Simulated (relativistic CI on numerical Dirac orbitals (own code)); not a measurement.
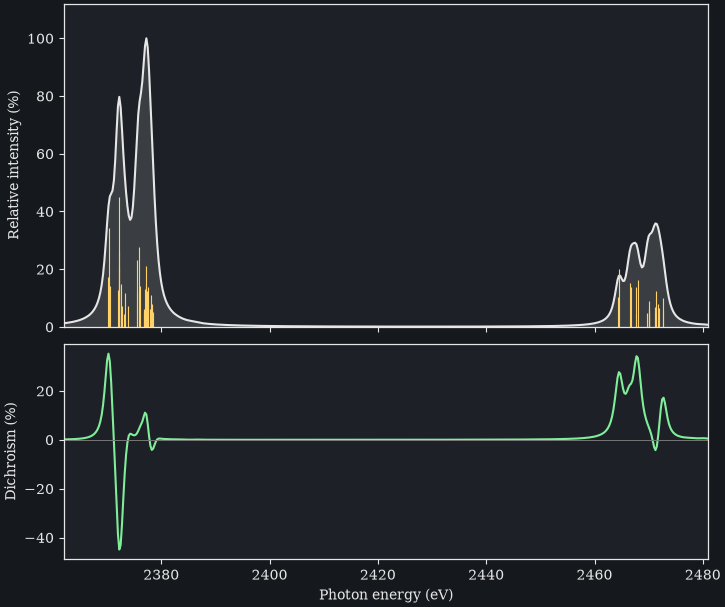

Computed core-level spectrum (absorption) of an ion of charge +3 in a field of Oh symmetry with 10Dq = 43,600 cm⁻¹. Sticks are the strongest transitions, on a scale of their own. Multiplet model: relativistic Dirac–Coulomb–Breit theory, one configuration a step, Slater integrals scaled by 1, 80 K, Voigt broadening (Lorentzian 1.6 eV, Gaussian 0.5 eV full widths), computed with a radial Dirac CI code. Dichroism is for the ground state at zero temperature, magnetised by an exchange field of 10 meV on Sz.

Q: Which element and which edge or line is it?

A: L₂,₃ X-ray absorption of Nb³⁺, initial configuration [Kr] 4d². The main maxima lie at 2372.2 eV (80), 2377.2 eV (100), 2464.6 eV (18), 2467.4 eV (29) and 2471.3 eV (36), heights in % of the largest; the centroid is at 2402.4 eV. The lower edge holds 0.71 of the intensity (branching ratio, edges parted at 2425 eV), and the core spin-orbit splitting of the orbitals is 97.7 eV. The ground state has S = 1.00. The circular dichroism (Δm = −1 less Δm = +1) is largest at 2372.2 eV, −45 % of the isotropic maximum; its integrals over the lower and upper edge are 0.006 and 0.067 of the sum over the three polarisations. The magnetised ground state has ⟨Lz⟩ = 1.22 and ⟨Sz⟩ = −1.00.

Caveat: free-ion energies, so absolute edge positions are off by a few eV from solids.
